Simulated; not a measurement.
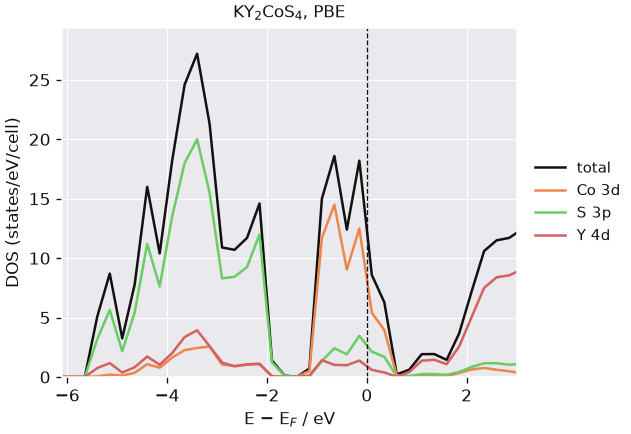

Source: calculation with the program.

Density of states. Energies are counted from the Fermi level. The partial curves are projected on Löwdin-orthogonalised atomic shells.

Input of the run:

```
crystal:
  lattice:
    - [3.905921, 0.0, 0.0]
    - [1.952961, -6.602219, 0.0]
    - [0.0, 0.0, -13.524036]
  atoms:
    - { symbol: S, position: [0.26425, 0.4715, 0.38935] }
    - { symbol: S, position: [0.73575, 0.5285, 0.88935] }
    - { symbol: S, position: [0.73575, 0.5285, 0.61065] }
    - { symbol: S, position: [0.26425, 0.4715, 0.11065] }
    - { symbol: "Y", position: [0.36578, 0.26844, 0.93685] }
    - { symbol: "Y", position: [0.63422, 0.73156, 0.43685] }
    - { symbol: "Y", position: [0.63422, 0.73156, 0.06315] }
    - { symbol: "Y", position: [0.36578, 0.26844, 0.56315] }
    - { symbol: S, position: [0.0, 0.0, 0.0] }
    - { symbol: S, position: [0.0, 0.0, 0.5] }
    - { symbol: K, position: [0.11015, 0.7797, 0.75] }
    - { symbol: K, position: [0.88985, 0.2203, 0.25] }
    - { symbol: S, position: [0.43252, 0.13496, 0.75] }
    - { symbol: S, position: [0.56748, 0.86504, 0.25] }
    - { symbol: Co, position: [0.83744, 0.32512, 0.75] }
    - { symbol: Co, position: [0.16256, 0.67488, 0.25] }
  symmetry: { tolerance: 0.0003 }
kpoints:
  mp_grid: { grid: [8, 8, 3], shift: [0, 0, 0] }
magnetization:
  spin_polarized: false
scf:
  occupations: { method: fermi_dirac }
  lower_state_search: "off"
  max_iter: 200
hamiltonian:
  pseudopotentials: { kind: paw }
  xc: pbe
basis:
  ecutwfc: 420
  fft_grid_basis: typed
output:
  forces: true
  stress: true
  eigenvalues: true
  populations: true
  elf: true
  write_potential: true
  volumetric_format: npy
  dos:
    e_range: [-12, 8]
    de: 0.05
    projected: { site_lists: { Co: [Co], K: [K], S: [S], "Y": ["Y"] } }
checkpoint:
  read: saved_state
```

Question: What is the density of states at the Fermi level?

Answer: It is a metal. The density of states at the Fermi level isn't well fixed here: it changes fast, and within 0.3 eV it runs from 6.7 to 18 per eV and cell.

Question: Where is the tallest peak in the window, and which states make it?

Answer: The tallest peak in the window is at −3.4 eV; by projected weight it is S 3p (75 %) and Y 4d (15 %).

Question: Where is the centre of the Co 3d band?

Answer: Over the range shown, the centre of the Co 3d weight lies 0.9 eV below the Fermi level, and about 80 % of the shell is filled.

Question: What carries the states at the Fermi level?

Answer: By projected weight, the states within 0.3 eV of the Fermi level are Co 3d (70 %) and S 3p (20 %).

The run has no spin polarisation, so a magnetic state may lie lower. The structure was built from a prototype or by substitution, so it need not be a known phase. The atoms aren't at rest in this cell (largest force 0.9 eV/Å), so the relaxed material can differ.

Run time: the run behind this (16 atoms in its input) took 2.5 min on one thread (processor not recorded). The program was a development build.
